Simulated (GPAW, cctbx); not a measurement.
# Structure factors of PdSb by PBE, LDA and SCAN

PdSb, hexagonal, space group P6₃/mmc (No. 194); a = 3.440 Å and c = 8.009 Å. The same cell was run with PBE, LDA and SCAN in GPAW, and the bars show how far three structure factors of the conventional cell lie from those by PBE. The cell and the atoms were relaxed with PBE first. Core electrons are frozen as in free atoms, for SCAN as in those by PBE.

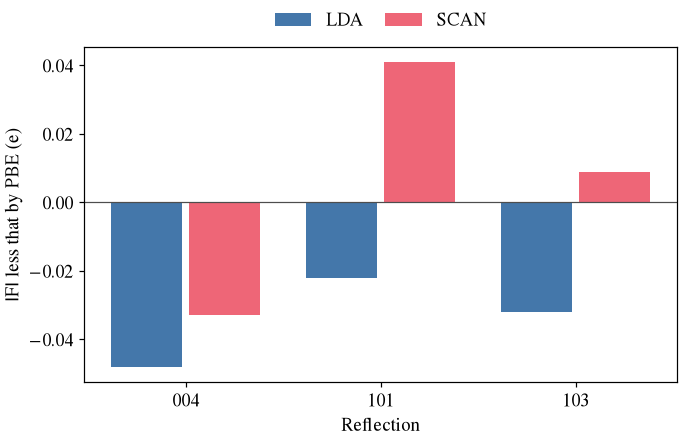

| functional | F(004) (e) | F(101) (e) | F(103) (e) |
| --- | --- | --- | --- |
| PBE | 144.212 | 66.279 | 58.823 |
| LDA | 144.164 | 66.257 | 58.791 |
| SCAN | 144.179 | 66.320 | 58.832 |

The largest difference is −0.048 e, by LDA on 004. For comparison, bonding itself changes |F| of 004 by −0.552 e with PBE, so the choice of functional is a small correction to it. The structure is taken as given: this run doesn't tell whether it is the form that the compound takes at room conditions.

Values given without a source come from calculations.

Measured cost of the runs behind these results (SbPd), on shared hosts:

| program | run | level | atoms | k-mesh | cutoff | hardware | runs | wall time |
| --- | --- | --- | --- | --- | --- | --- | --- | --- |
| GPAW | SCF and density | PBE | 4 | 8×8×3 | 450 eV | 4 MPI ranks of Arm Neoverse N1 | 1 | 27 s |
| cctbx | structure factors | – | – | – | – | 1 thread of Arm Neoverse N1 | 3 | 0.39 to 0.48 s each |
| GPAW | SCF and density | LDA | 4 | 8×8×3 | 450 eV | 4 MPI ranks of Arm Neoverse N1 | 1 | 26 s |
| GPAW | SCF and density | SCAN | 4 | 8×8×3 | 450 eV | 4 MPI ranks of Arm Neoverse N1 | 1 | 99 s |

Each time is that of one step. Some steps read the files of earlier runs, which need not all be listed here.
